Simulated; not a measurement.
# ClH4SbSi (SMILES [SiH3][SbH][Cl]): what the fields show

```xyz
7

Si   -0.8835    0.4218   -0.1042
Sb    0.7906   -1.4731    0.4313
Cl    2.2306   -0.8533   -1.3430
H    -1.6083    0.0658   -1.3503
H    -0.1692    1.7101   -0.2787
H    -1.8594    0.5262    1.0149
H     1.5604   -0.4656    1.5844
```

Geometry: PBE0-D4/def2-TZVP; core potentials replace the inner electrons of Sb.

Theory: RKS PBE0-D4/def2-TZVPP.

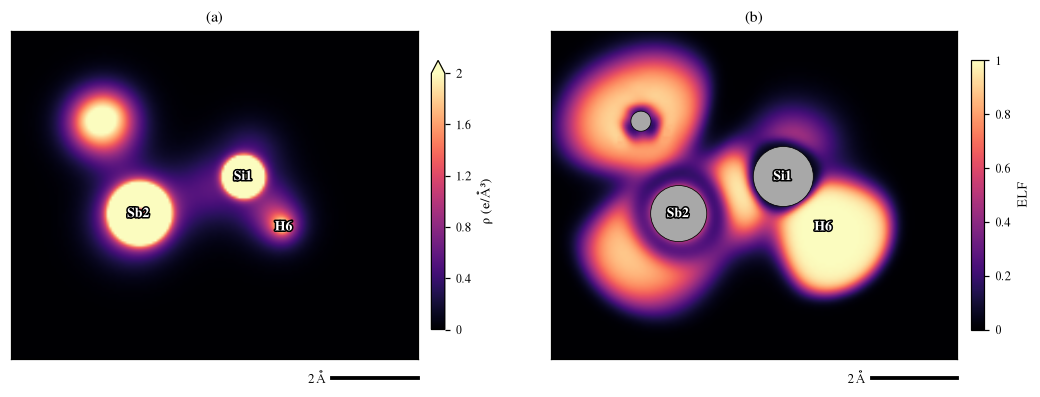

Figure 1. (a) electron density; (b) ELF on the plane of atoms Sb2, Si1 and H6. Grey discs cover the atomic cores in the ELF map.

> Read the bonding off the picture.

- The section cuts through Si, Sb and H sites.
- Si–Sb (2.58 Å): ρ at the midpoint is about 0.53 e/Å³; the ELF peaks at about 0.95 between the atoms, as expected for a shared electron pair.
- Si–H (1.49 Å): the density is about 0.8 e/Å³ at the midpoint; the ELF climbs to about 1 towards the hydrogen, as it does in any bond to H.
- The ELF also peaks beside Sb2 and Cl3, away from the bonds: lone-pair regions.

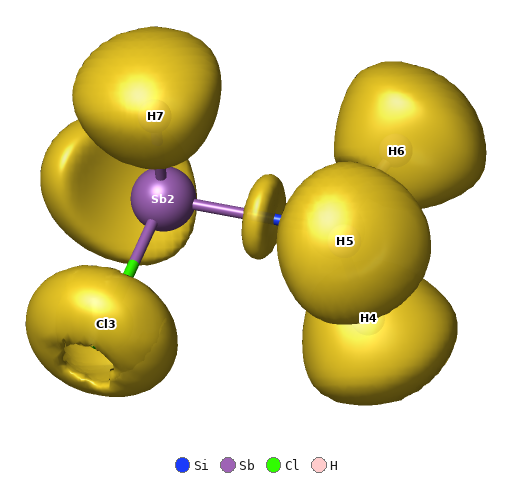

Figure 2. Isosurface of the electron localisation function at 0.85 (yellow), seen across its widest extent. Core shells and regions of very low density are left out.

> What do the ELF domains correspond to?

The surface consists of one region between bonded Sb–Si atoms (shared pairs), four regions around hydrogen nuclei, one lobe on Sb, pointing away from the bonds (lone pairs) and one region wrapped around Cl (its valence shell). Profiles from the grid: Sb–Cl (2.37 Å): the ELF peaks at about 0.80 in the valence shell of Cl, 0.9 Å from its nucleus, and drops to about 0.15 between the two atoms.

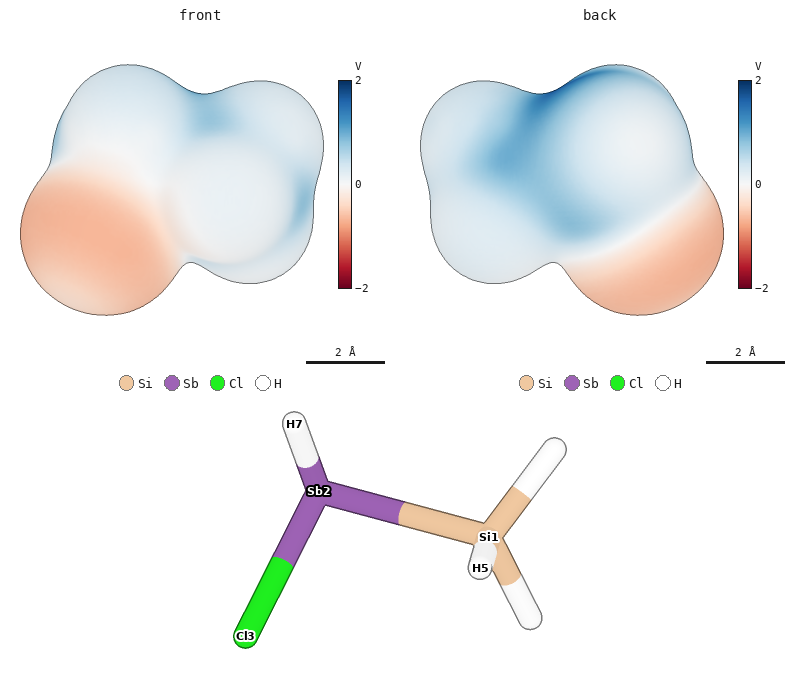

Figure 3. The electrostatic potential painted on the density surface at 0.001 e/bohr³, seen from the front and from behind; the colour scale runs from red (negative) to blue (positive). The bare structure is drawn below in the same view.

> Describe the electrostatic potential map.

The most negative region (about −0.7 V) lies over Cl3, the most positive (about +1.6 V) over Sb2.

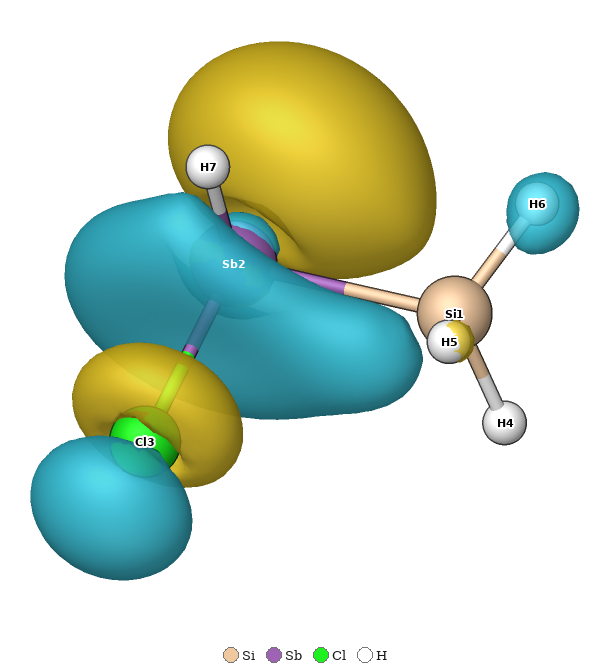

Figure 4. The LUMO at ±0.1 Å⁻³ᐟ² (yellow and cyan are the two phases), seen at a tilt.

> Describe this orbital and give its energy.

By Hirshfeld shares it lies mainly on Sb2 (about 60 %), Cl3 (about 25 %) and Si1 (about 10 %). Its energy is −1.82 eV.

Timing: the PBE0-D4/def2-TZVPP single point behind this (7 atoms in its input) took 0.9 s of wall time on 4 threads of AMD EPYC 9R45. The command was `dft run in.yaml --threads 4 --pin off --events-out ev --progress --plain --max-ram 10444MiB`. The host was shared with other jobs. The program was a development build.
